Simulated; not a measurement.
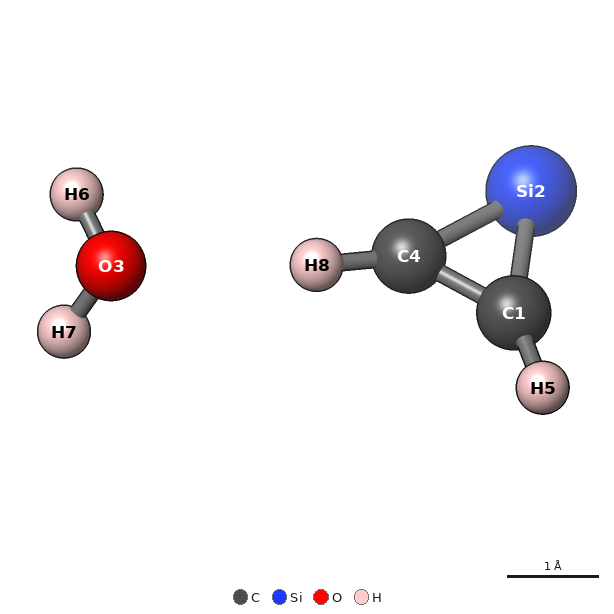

Orthographic view. Depth is shown by fading: the farther an atom, the more it takes the colour of the background. The geometry was computed by an optimisation with PBE0-D4/def2-TZVP. No frequency run is at hand to confirm it as a minimum.

List the bonded neighbours of every atom.

C1: Si2, C4, H5
Si2: C1, C4
O3: H6, H7
C4: C1, Si2, H8
H5: C1
H6: O3
H7: O3
H8: C4

The PBE0-D4/def2-TZVP run behind this (8 atoms in its input) took 76 s (wall time) on 2 threads of Intel Xeon 6975P-C. The host was shared, and the program was a development build.
